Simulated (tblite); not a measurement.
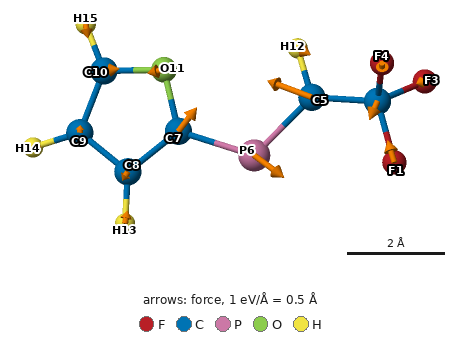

Starting geometry of C6H4F3OP with the computed forces as orange arrows. A ball-and-stick model, seen at a tilt.

All numbers below come from GFN2-xTB geometry optimisation, gas phase in tblite. 

> What follows when this structure is relaxed?

It isn't relaxed: the largest force vector, on a C atom, is 2.25 eV/Å. The final displacements have little in common with the starting forces (cosine between the two patterns 0.29). The largest move after the best rigid fit is that of an H atom, 0.41 Å. Largest moves by element: H 0.41 Å, C 0.33 Å, O 0.33 Å, F 0.32 Å, P 0.27 Å. Near-neighbour distances that change, for instance: C–P 1.721 → 1.677 Å, C–P 1.827 → 1.796 Å, C–F 1.372 → 1.344 Å, C–H 1.105 → 1.078 Å. Among the angles between lasting bonds that change: C–P–C 119.0° → 100.2°, C–C–P 131.9° → 119.1°, P–C–H 113.6° → 125.7°. Over 42 geometry steps the energy falls by 0.621 eV.

The GFN2-xTB geometry optimisation behind this (15 atoms in its input) needed 0.36 s (wall time) on one thread of Arm Neoverse V1, with a peak memory of 0.18 GiB. The host was shared with other jobs.
